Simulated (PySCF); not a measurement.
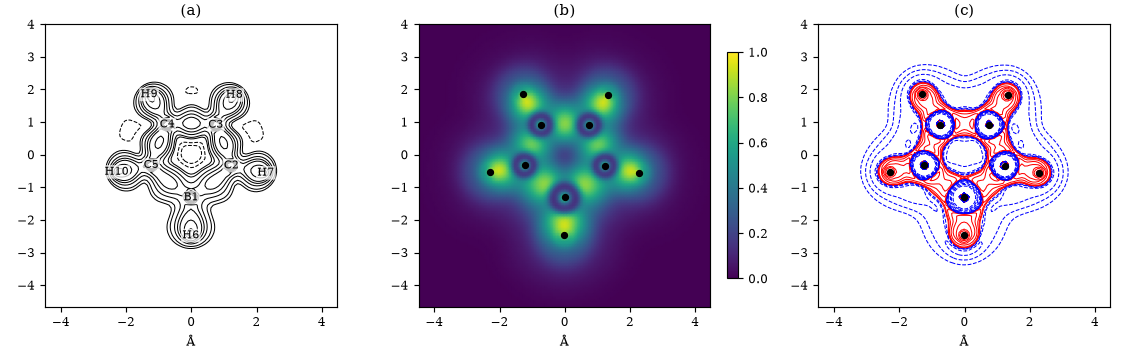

Figure 1: C$_{4}$H$_{5}$B, SMILES `B1C=CC=C1`. Three fields in the molecular plane. (a): solid lines positive, dashed lines negative. (c): solid red lines positive, dashed blue lines negative.

Method: r2SCAN/aug-cc-pVDZ; geometry: GFN2-xTB; program: PySCF. This is a single-reference result, which may miss multireference character in this system. No frequency check shows the geometry to be a minimum.

Coordinates in Å:

```
B1       0.0033    1.3315    0.0000
C2      -1.2288    0.3484    0.0000
C3      -0.7457   -0.8976    0.0000
C4       0.7418   -0.9005    0.0000
C5       1.2298    0.3436    0.0000
H6       0.0064    2.4965    0.0000
H7      -2.2847    0.5661    0.0000
H8      -1.3101   -1.8176    0.0000
H9       1.3026   -1.8227    0.0000
H10      2.2865    0.5571    0.0000
```

The panels show, in some order, the localised orbital locator (LOL), negative Laplacian of the density (−∇²ρ) and deformation density. Which is which?

Answer. (a) is the deformation density: it has both signs, with gains where valence electrons gather and losses around them. (b) is the localised orbital locator (LOL): it runs from 0 to 1, peaks where electrons are localised, as in bonds, and fades smoothly outside. (c) is the negative Laplacian of the density (−∇²ρ): shells alternate in sign around each nucleus and valence concentrations outline the bonding and non-bonding pairs.

Timing: the PySCF run behind this (10 atoms in its input) took 55 s on one thread of Intel Xeon Platinum 8259CL (Skylake/Cascade Lake). The host was shared, so the time is rough.
